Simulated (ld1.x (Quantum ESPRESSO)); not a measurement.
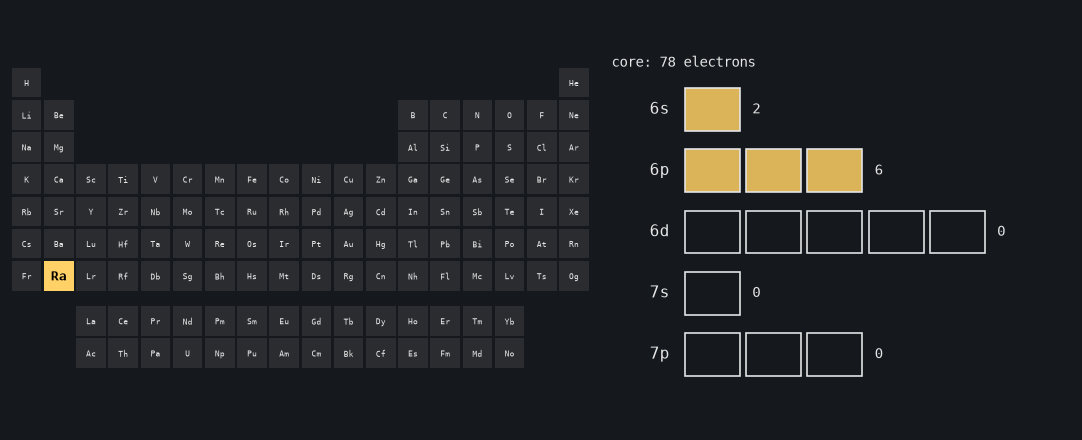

Figure 1. Left, the place of radium in the periodic table; right, the valence shells of the reference configuration: a box for each of the 2l + 1 orbitals, shaded by the share of the shell that is filled, with the electron count at the right.

Pseudopotential generation for Ra (part 1 of 2)

System: radium (Ra, Z = 88), core [Xe] 4f14 5d10, reference valence 6s2 6p6 6d0 7s0 7p0 (an ion of charge +2), valence charge 10.
Method: ultrasoft potential, PBE, fully relativistic, made with ld1.x (Quantum ESPRESSO) 7.5.

Input file:
```
 &input
   title='Ra', zed=88., rel=2, dft='PBE', iswitch=3,
   config='[Rn] 6d0 7s0 7p0', rel_dist='average',
   nld=5, rlderiv=5.20, eminld=-5.0, emaxld=5.0, deld=0.02
 /
 &inputp
   pseudotype=3, tm=.true., lloc=-2, rcloc=2.50,
   nlcc=.true., rcore=2.45,
   file_pseudopw='Ra.UPF', file_wfcaegen='ae.wfc', file_wfcncgen='nc.wfc', file_beta='beta', file_chi='chi', file_wfcusgen='us.wfc'
 /
6
6S  1  0   2.00   0.00  2.35  2.55  0.0
7S  2  0   0.00   0.00  2.35  2.55  0.0
6P  2  1   6.00   0.00  2.80  3.15  0.0
7P  3  1   0.00   0.00  2.80  3.15  0.0
6D  3  2   0.00   0.00  4.45  4.80  0.0
6D  3  2   0.00   2.10  4.45  4.80  0.0
 &test
   configts(1)='6s2 6p6 6d0 7s0 7p0'
 /
```

Input of the test run:
```
 &input
   title='Ra', zed=88., rel=2, dft='PBE', iswitch=2,
   config='[Rn] 6d0 7s0 7p0', rel_dist='average'
 /
 &test
   file_pseudo='Ra.UPF', nconf=8,
   configts(1)='6s2 6p6 6d0 7s0 7p0',
   configts(2)='6s2 6p6 6d0 7s2 7p0',
   configts(3)='6s2 6p6 6d0 7s1 7p0',
   configts(4)='6s2 6p6 6d0 7s1.5 7p0',
   configts(5)='6s2 6p6 6d1 7s0 7p0',
   configts(6)='6s2 6p6 6d0 7s1 7p1',
   configts(7)='6s2 6p6 6d0 7s0 7p2',
   configts(8)='6s2 6p5 6d0 7s2 7p0'
 /
```

Hardware: 1 CPU thread, shared host.

Run as:
```bash
ld1.x < Ra.in > Ra.out
```

The program's output:
```
     Program LD1 v.7.5
     --------------------------- All-electron run ----------------------------

     Ra
     dirac relativistic calculation

     atomic number is 88.00
     dft =PBE   lsd =0 sic =0 latt =0  beta=0.20 tr2=1.0E-14
     Exchange-correlation= PBE
                           (   1   4   3   4   0   0   0)
     mesh =1287 r(mesh) =  99.25211 a.u. xmin = -7.00 dx = 0.01250
     1 Ry =  13.60569312 eV, c = 137.03599908

     n l j   nl                  e(Ry)          e(Ha)          e(eV)
     Spin orbit split results
     1 0 0.5 1S 1( 2.00)     -7646.4794     -3823.2397   -104035.6522
     2 0 0.5 2S 1( 2.00)     -1404.4678      -702.2339    -19108.7581
     2 1 0.5 2P 1( 2.00)     -1352.0060      -676.0030    -18394.9784
     2 1 1.5 2P 1( 4.00)     -1125.8739      -562.9369    -15318.2945
     3 0 0.5 3S 1( 2.00)      -348.9805      -174.4903     -4748.1216
     3 1 0.5 3P 1( 2.00)      -325.2443      -162.6221     -4425.1735
     3 1 1.5 3P 1( 4.00)      -273.7668      -136.8834     -3724.7868
     4 0 0.5 4S 1( 2.00)       -86.2844       -43.1422     -1173.9591
     4 1 0.5 4P 1( 2.00)       -75.7554       -37.8777     -1030.7041
     4 1 1.5 4P 1( 4.00)       -62.6509       -31.3254      -852.4089
     3 2 1.5 3D 1( 4.00)      -235.7041      -117.8520     -3206.9173
     3 2 2.5 3D 1( 6.00)      -225.0355      -112.5178     -3061.7643
     5 0 0.5 5S 1( 2.00)       -18.6471        -9.3236      -253.7070
     5 1 0.5 5P 1( 2.00)       -14.7378        -7.3689      -200.5183
     5 1 1.5 5P 1( 4.00)       -11.8642        -5.9321      -161.4208
     4 2 1.5 4D 1( 4.00)       -45.7435       -22.8717      -622.3716
     4 2 2.5 4D 1( 6.00)       -43.3107       -21.6553      -589.2719
     6 0 0.5 6S 1( 2.00)        -3.4534        -1.7267       -46.9854
     5 2 1.5 5D 1( 4.00)        -6.2069        -3.1034       -84.4489
     5 2 2.5 5D 1( 6.00)        -5.7990        -2.8995       -78.8989
     4 3 2.5 4F 1( 6.00)       -21.1819       -10.5910      -288.1947
     4 3 3.5 4F 1( 8.00)       -20.5771       -10.2885      -279.9653
     6 1 0.5 6P 1( 2.00)        -2.4155        -1.2077       -32.8644
     6 1 1.5 6P 1( 4.00)        -1.9912        -0.9956       -27.0914
     6 2 1.5 6D 1( 0.00)        -0.8742        -0.4371       -11.8947
     6 2 2.5 6D 1( 0.00)        -0.8424        -0.4212       -11.4619
     7 0 0.5 7S 1( 0.00)        -0.9240        -0.4620       -12.5719
     7 1 0.5 7P 1( 0.00)        -0.6874        -0.3437        -9.3521
     7 1 1.5 7P 1( 0.00)        -0.6147        -0.3073        -8.3628
     Averaged results
     1 0     1S 1( 2.00)     -7646.4794     -3823.2397   -104035.6522
     2 0     2S 1( 2.00)     -1404.4678      -702.2339    -19108.7581
     2 1     2P 1( 6.00)     -1201.2512      -600.6256    -16343.8558
     3 0     3S 1( 2.00)      -348.9805      -174.4903     -4748.1216
     3 1     3P 1( 6.00)      -290.9259      -145.4630     -3958.2491
     4 0     4S 1( 2.00)       -86.2844       -43.1422     -1173.9591
     4 1     4P 1( 6.00)       -67.0190       -33.5095      -911.8406
     3 2     3D 1(10.00)      -229.3029      -114.6515     -3119.8255
     5 0     5S 1( 2.00)       -18.6471        -9.3236      -253.7070
     5 1     5P 1( 6.00)       -12.8221        -6.4110      -174.4533
     4 2     4D 1(10.00)       -44.2838       -22.1419      -602.5117
     6 0     6S 1( 2.00)        -3.4534        -1.7267       -46.9854
     5 2     5D 1(10.00)        -5.9621        -2.9811       -81.1189
     4 3     4F 1(14.00)       -20.8363       -10.4181      -283.4922
     6 1     6P 1( 6.00)        -2.1326        -1.0663       -29.0157
     6 2     6D 1( 0.00)        -0.8552        -0.4276       -11.6350
     7 0     7S 1( 0.00)        -0.9240        -0.4620       -12.5719
     7 1     7P 1( 0.00)        -0.6389        -0.3194        -8.6925

     final scf error:  9.4E-15 reached in  26 iterations

     Etot =  -50099.420248 Ry,  -25049.710124 Ha, -681637.337539 eV

     Ekin =   60100.876137 Ry,   30050.438068 Ha,  817714.077140 eV
     Encl = -128140.918554 Ry,  -64070.459277 Ha,-1743446.014346 eV
     Eh   =   18823.479846 Ry,    9411.739923 Ha,  256106.490293 eV
     Exc  =    -882.857677 Ry,    -441.428839 Ha,  -12011.890626 eV

     normalization and overlap integrals

     s(1S/1S) =  1.000000  <r> =   0.0145  <r2> =    0.0003  r(max) =   0.0087
     s(2S/2S) =  1.000000  <r> =   0.0604  <r2> =    0.0044  r(max) =   0.0516
     s(2P/2P) =  1.000000  <r> =   0.0492  <r2> =    0.0031  r(max) =   0.0382
     s(2P/2P) =  1.000000  <r> =   0.0589  <r2> =    0.0042  r(max) =   0.0461
     s(3S/3S) =  1.000000  <r> =   0.1571  <r2> =    0.0284  r(max) =   0.1455
     s(3P/3P) =  1.000000  <r> =   0.1480  <r2> =    0.0256  r(max) =   0.1350
     s(3P/3P) =  1.000000  <r> =   0.1655  <r2> =    0.0318  r(max) =   0.1530
     s(4S/4S) =  1.000000  <r> =   0.3436  <r2> =    0.1334  r(max) =   0.3280
     s(4P/4P) =  1.000000  <r> =   0.3429  <r2> =    0.1340  r(max) =   0.3239
     s(4P/4P) =  1.000000  <r> =   0.3786  <r2> =    0.1628  r(max) =   0.3580
     s(3D/3D) =  1.000000  <r> =   0.1431  <r2> =    0.0240  r(max) =   0.1177
     s(3D/3D) =  1.000000  <r> =   0.1484  <r2> =    0.0257  r(max) =   0.1222
     s(5S/5S) =  1.000000  <r> =   0.7322  <r2> =    0.5996  r(max) =   0.6857
     s(5P/5P) =  1.000000  <r> =   0.7681  <r2> =    0.6630  r(max) =   0.7119
     s(5P/5P) =  1.000000  <r> =   0.8493  <r2> =    0.8103  r(max) =   0.7868
     s(4D/4D) =  1.000000  <r> =   0.3779  <r2> =    0.1647  r(max) =   0.3448
     s(4D/4D) =  1.000000  <r> =   0.3888  <r2> =    0.1742  r(max) =   0.3535
     s(6S/6S) =  1.000000  <r> =   1.6724  <r2> =    3.1258  r(max) =   1.5260
     s(5D/5D) =  1.000000  <r> =   0.9789  <r2> =    1.0919  r(max) =   0.8695
     s(5D/5D) =  1.000000  <r> =   1.0099  <r2> =    1.1624  r(max) =   0.8915
     s(4F/4F) =  1.000000  <r> =   0.3850  <r2> =    0.1749  r(max) =   0.3081
     s(4F/4F) =  1.000000  <r> =   0.3907  <r2> =    0.1799  r(max) =   0.3120
     s(6P/6P) =  1.000000  <r> =   1.8972  <r2> =    4.0443  r(max) =   1.6865
     s(6P/6P) =  1.000000  <r> =   2.1318  <r2> =    5.1051  r(max) =   1.8873
     s(6D/6D) =  1.000000  <r> =   3.1339  <r2> =   11.1882  r(max) =   2.6121
     s(6D/6D) =  1.000000  <r> =   3.2357  <r2> =   11.9138  r(max) =   2.7119
     s(7S/7S) =  1.000000  <r> =   3.9338  <r2> =   17.1910  r(max) =   3.6153
     s(7P/7P) =  1.000000  <r> =   4.6176  <r2> =   23.7415  r(max) =   4.2532
     s(7P/7P) =  1.000000  <r> =   5.0458  <r2> =   28.3646  r(max) =   4.6421

     ------------------------ End of All-electron run ------------------------

     --------------------- Generating US pseudopotential ---------------------

      Generating local potential from pseudized AE potential:
      Matching radius rcloc =   2.5000
      Enforcing V''(0)=0 (lloc=-2)

      Local pseudo, rcloc= 2.516 Estimated cut-off energy=     4.88 Ry

      Computing core charge for nlcc:

       r > 2.45 : true rho core
       r < 2.45 : rho core = a sin(br)/r    a=   0.12  b=   1.17

      Integrated core pseudo-charge :   0.29

     Fully relativistic calculation: |psi|^2

     Wfc 6S LC norm =  0.99978195 SC norm =  0.00021805 missing  0.00000000

     Wfc 7S LC norm =  0.99995651 SC norm =  0.00004305 missing  0.00000043

     Wfc 6P LC norm =  0.99983218 SC norm =  0.00016782 missing  0.00000000

     Wfc 6P LC norm =  0.99986701 SC norm =  0.00013299 missing  0.00000000

     Wfc 7P LC norm =  0.99996741 SC norm =  0.00003239 missing  0.00000020

     Wfc 7P LC norm =  0.99997159 SC norm =  0.00002699 missing  0.00000142

     Wfc 6D LC norm =  0.99994035 SC norm =  0.00005962 missing  0.00000003

     Wfc 6D LC norm =  0.99994394 SC norm =  0.00005571 missing  0.00000035

      Wfc   6S  rcut= 2.334  Using Troullier-Martins method
      Wfc-us  6S rcutus= 2.580  Estimated cut-off energy=     8.29 Ry

      Wfc   7S  rcut= 2.334  Using Troullier-Martins method
      Wfc-us  7S rcutus= 2.580  Estimated cut-off energy=    16.64 Ry

      Wfc   6P  rcut= 2.781  Using Troullier-Martins method
      Wfc-us  6P rcutus= 3.151  Estimated cut-off energy=     8.79 Ry

      Wfc   6P  rcut= 2.781  Using Troullier-Martins method
      Wfc-us  6P rcutus= 3.151  Estimated cut-off energy=     8.57 Ry

      Wfc   7P  rcut= 2.781  Using Troullier-Martins method
      Wfc-us  7P rcutus= 3.151  Estimated cut-off energy=    16.48 Ry

      Wfc   7P  rcut= 2.781  Using Troullier-Martins method
      Wfc-us  7P rcutus= 3.151  Estimated cut-off energy=    15.79 Ry

      Wfc   6D  rcut= 4.471  Using Troullier-Martins method
      Wfc-us  6D rcutus= 4.819  Estimated cut-off energy=     5.22 Ry

      Wfc   6D  rcut= 4.471  Using Troullier-Martins method
      Wfc-us  6D rcutus= 4.819  Estimated cut-off energy=     5.20 Ry

      Wfc   6D  rcut= 4.471  Using Troullier-Martins method
      Wfc-us  6D rcutus= 4.819  Estimated cut-off energy=     8.91 Ry

      Wfc   6D  rcut= 4.471  Using Troullier-Martins method
      Wfc-us  6D rcutus= 4.819  Estimated cut-off energy=     8.75 Ry

     ------------------- End of pseudopotential generation -------------------

     --------------------------- All-electron run ----------------------------

     Ra
     dirac relativistic calculation

     atomic number is 88.00
     dft =PBE   lsd =0 sic =0 latt =0  beta=0.20 tr2=1.0E-14
     Exchange-correlation= PBE
                           (   1   4   3   4   0   0   0)
     mesh =1287 r(mesh) =  99.25211 a.u. xmin = -7.00 dx = 0.01250
     1 Ry =  13.60569312 eV, c = 137.03599908

     n l j   nl                  e(Ry)          e(Ha)          e(eV)
     Spin orbit split results
     1 0 0.5 1S 1( 2.00)     -7646.4794     -3823.2397   -104035.6522
     2 0 0.5 2S 1( 2.00)     -1404.4678      -702.2339    -19108.7581
     2 1 0.5 2P 1( 2.00)     -1352.0060      -676.0030    -18394.9784
     2 1 1.5 2P 1( 4.00)     -1125.8739      -562.9369    -15318.2945
     3 0 0.5 3S 1( 2.00)      -348.9805      -174.4903     -4748.1216
     3 1 0.5 3P 1( 2.00)      -325.2443      -162.6221     -4425.1735
     3 1 1.5 3P 1( 4.00)      -273.7668      -136.8834     -3724.7868
     4 0 0.5 4S 1( 2.00)       -86.2844       -43.1422     -1173.9591
     4 1 0.5 4P 1( 2.00)       -75.7554       -37.8777     -1030.7041
     4 1 1.5 4P 1( 4.00)       -62.6509       -31.3254      -852.4089
     3 2 1.5 3D 1( 4.00)      -235.7041      -117.8520     -3206.9173
     3 2 2.5 3D 1( 6.00)      -225.0355      -112.5178     -3061.7643
     5 0 0.5 5S 1( 2.00)       -18.6471        -9.3236      -253.7070
     5 1 0.5 5P 1( 2.00)       -14.7378        -7.3689      -200.5183
     5 1 1.5 5P 1( 4.00)       -11.8642        -5.9321      -161.4208
     4 2 1.5 4D 1( 4.00)       -45.7435       -22.8717      -622.3716
     4 2 2.5 4D 1( 6.00)       -43.3107       -21.6553      -589.2719
     6 0 0.5 6S 1( 2.00)        -3.4534        -1.7267       -46.9854
     5 2 1.5 5D 1( 4.00)        -6.2069        -3.1034       -84.4489
     5 2 2.5 5D 1( 6.00)        -5.7990        -2.8995       -78.8989
     4 3 2.5 4F 1( 6.00)       -21.1819       -10.5910      -288.1947
     4 3 3.5 4F 1( 8.00)       -20.5771       -10.2885      -279.9653
     6 1 0.5 6P 1( 2.00)        -2.4155        -1.2077       -32.8644
     6 1 1.5 6P 1( 4.00)        -1.9912        -0.9956       -27.0914
     6 2 1.5 6D 1( 0.00)        -0.8742        -0.4371       -11.8947
     6 2 2.5 6D 1( 0.00)        -0.8424        -0.4212       -11.4619
     7 0 0.5 7S 1( 0.00)        -0.9240        -0.4620       -12.5719
     7 1 0.5 7P 1( 0.00)        -0.6874        -0.3437        -9.3521
     7 1 1.5 7P 1( 0.00)        -0.6147        -0.3073        -8.3628
     Averaged results
     1 0     1S 1( 2.00)     -7646.4794     -3823.2397   -104035.6522
     2 0     2S 1( 2.00)     -1404.4678      -702.2339    -19108.7581
     2 1     2P 1( 6.00)     -1201.2512      -600.6256    -16343.8558
     3 0     3S 1( 2.00)      -348.9805      -174.4903     -4748.1216
     3 1     3P 1( 6.00)      -290.9259      -145.4630     -3958.2491
     4 0     4S 1( 2.00)       -86.2844       -43.1422     -1173.9591
     4 1     4P 1( 6.00)       -67.0190       -33.5095      -911.8406
     3 2     3D 1(10.00)      -229.3029      -114.6515     -3119.8255
     5 0     5S 1( 2.00)       -18.6471        -9.3236      -253.7070
     5 1     5P 1( 6.00)       -12.8221        -6.4110      -174.4533
     4 2     4D 1(10.00)       -44.2838       -22.1419      -602.5117
     6 0     6S 1( 2.00)        -3.4534        -1.7267       -46.9854
     5 2     5D 1(10.00)        -5.9621        -2.9811       -81.1189
     4 3     4F 1(14.00)       -20.8363       -10.4181      -283.4922
     6 1     6P 1( 6.00)        -2.1326        -1.0663       -29.0157
     6 2     6D 1( 0.00)        -0.8552        -0.4276       -11.6350
     7 0     7S 1( 0.00)        -0.9240        -0.4620       -12.5719
     7 1     7P 1( 0.00)        -0.6389        -0.3194        -8.6925

     final scf error:  9.4E-15 reached in  26 iterations

     Etot =  -50099.420248 Ry,  -25049.710124 Ha, -681637.337539 eV

     Ekin =   60100.876137 Ry,   30050.438068 Ha,  817714.077140 eV
     Encl = -128140.918554 Ry,  -64070.459277 Ha,-1743446.014346 eV
     Eh   =   18823.479846 Ry,    9411.739923 Ha,  256106.490293 eV
     Exc  =    -882.857677 Ry,    -441.428839 Ha,  -12011.890626 eV

     normalization and overlap integrals

     s(1S/1S) =  1.000000  <r> =   0.0145  <r2> =    0.0003  r(max) =   0.0087
     s(2S/2S) =  1.000000  <r> =   0.0604  <r2> =    0.0044  r(max) =   0.0516
     s(2P/2P) =  1.000000  <r> =   0.0492  <r2> =    0.0031  r(max) =   0.0382
     s(2P/2P) =  1.000000  <r> =   0.0589  <r2> =    0.0042  r(max) =   0.0461
     s(3S/3S) =  1.000000  <r> =   0.1571  <r2> =    0.0284  r(max) =   0.1455
     s(3P/3P) =  1.000000  <r> =   0.1480  <r2> =    0.0256  r(max) =   0.1350
     s(3P/3P) =  1.000000  <r> =   0.1655  <r2> =    0.0318  r(max) =   0.1530
     s(4S/4S) =  1.000000  <r> =   0.3436  <r2> =    0.1334  r(max) =   0.3280
     s(4P/4P) =  1.000000  <r> =   0.3429  <r2> =    0.1340  r(max) =   0.3239
     s(4P/4P) =  1.000000  <r> =   0.3786  <r2> =    0.1628  r(max) =   0.3580
     s(3D/3D) =  1.000000  <r> =   0.1431  <r2> =    0.0240  r(max) =   0.1177
     s(3D/3D) =  1.000000  <r> =   0.1484  <r2> =    0.0257  r(max) =   0.1222
     s(5S/5S) =  1.000000  <r> =   0.7322  <r2> =    0.5996  r(max) =   0.6857
     s(5P/5P) =  1.000000  <r> =   0.7681  <r2> =    0.6630  r(max) =   0.7119
     s(5P/5P) =  1.000000  <r> =   0.8493  <r2> =    0.8103  r(max) =   0.7868
     s(4D/4D) =  1.000000  <r> =   0.3779  <r2> =    0.1647  r(max) =   0.3448
     s(4D/4D) =  1.000000  <r> =   0.3888  <r2> =    0.1742  r(max) =   0.3535
     s(6S/6S) =  1.000000  <r> =   1.6724  <r2> =    3.1258  r(max) =   1.5260
     s(5D/5D) =  1.000000  <r> =   0.9789  <r2> =    1.0919  r(max) =   0.8695
     s(5D/5D) =  1.000000  <r> =   1.0099  <r2> =    1.1624  r(max) =   0.8915
     s(4F/4F) =  1.000000  <r> =   0.3850  <r2> =    0.1749  r(max) =   0.3081
     s(4F/4F) =  1.000000  <r> =   0.3907  <r2> =    0.1799  r(max) =   0.3120
     s(6P/6P) =  1.000000  <r> =   1.8972  <r2> =    4.0443  r(max) =   1.6865
     s(6P/6P) =  1.000000  <r> =   2.1318  <r2> =    5.1051  r(max) =   1.8873
     s(6D/6D) =  1.000000  <r> =   3.1339  <r2> =   11.1882  r(max) =   2.6121
     s(6D/6D) =  1.000000  <r> =   3.2357  <r2> =   11.9138  r(max) =   2.7119
     s(7S/7S) =  1.000000  <r> =   3.9338  <r2> =   17.1910  r(max) =   3.6153
     s(7P/7P) =  1.000000  <r> =   4.6176  <r2> =   23.7415  r(max) =   4.2532
     s(7P/7P) =  1.000000  <r> =   5.0458  <r2> =   28.3646  r(max) =   4.6421

     ------------------------ End of All-electron run ------------------------

     Computing logarithmic derivative in   5.22750

       Warning: n=2, l=0 expected 1 nodes, found 2
       Setting wfc to zero for this iteration
       (This warning will only be printed once per wavefunction)

       Zero norm: self consistency problem; state:  6 (l=  0, j=0.5)
     Computing logarithmic derivative in   5.22750
     Computing the partial wave expansion
     R is outside the sphere for l=    0 j= 0.50
     R is outside the sphere for l=    0 j= 0.50
     R is outside the sphere for l=    1 j= 0.50
     R is outside the sphere for l=    1 j= 0.50
     R is outside the sphere for l=    1 j= 1.50
     R is outside the sphere for l=    1 j= 1.50
     R is outside the sphere for l=    2 j= 1.50
     R is outside the sphere for l=    2 j= 1.50
     R is outside the sphere for l=    2 j= 2.50
     R is outside the sphere for l=    2 j= 2.50

     ---------------------- Testing the pseudopotential ----------------------

     Ra
     dirac relativistic calculation

     atomic number is 88.00   valence charge is 10.00
     dft =PBE   lsd =0 sic =0 latt =0  beta=0.20 tr2=1.0E-14
     mesh =1287 r(mesh) =  99.25211 xmin = -7.00 dx = 0.01250

     n l  j  nl             e AE (Ry)       e PS (Ry)    De AE-PS (Ry)
     1 0 0.5 6S   1( 2.00)       -3.45336       -3.45336       -0.00000
     2 1 0.5 6P   1( 2.00)       -2.41549       -2.41549       -0.00000
     2 1 1.5 6P   1( 4.00)       -1.99118       -1.99118        0.00000
     3 2 1.5 6D   1( 0.00)       -0.87425       -0.87425        0.00000
     3 2 2.5 6D   1( 0.00)       -0.84244       -0.84244        0.00000
     2 0 0.5 7S   1( 0.00)       -0.92402       -0.92402        0.00000
     3 1 0.5 7P   1( 0.00)       -0.68737       -0.58624       -0.10113  !
     3 1 1.5 7P   1( 0.00)       -0.61465       -0.54763       -0.06702  !

     eps = 7.7E-15  iter =  3

     Etot =  -50099.420248 Ry,  -25049.710124 Ha, -681637.337539 eV
     Etotps =   -47.606163 Ry,     -23.803081 Ha,    -647.714843 eV

     Ekin =      12.383186 Ry,       6.191593 Ha,     168.481828 eV
     Encl =     -80.170988 Ry,     -40.085494 Ha,   -1090.781862 eV
     Ehrt =      29.480637 Ry,      14.740318 Ha,     401.104497 eV
     Ecxc =      -6.379349 Ry,      -3.189674 Ha,     -86.795463 eV
     (Ecc =      -0.095647 Ry,      -0.047824 Ha,      -1.301346 eV)
     Epseu=      -2.919649 Ry,      -1.459824 Ha,     -39.723842 eV

     ---------------------- End of pseudopotential test ----------------------
```

(Continued in part 2.) Outcome of the run: generated, but the overlap operator is not positive, so unusable; the Bessel test doesn't meet the 6s level; ld1.x warns of wrong node counts.

The run behind this took 5.1 s (wall time) on one thread (processor not recorded).
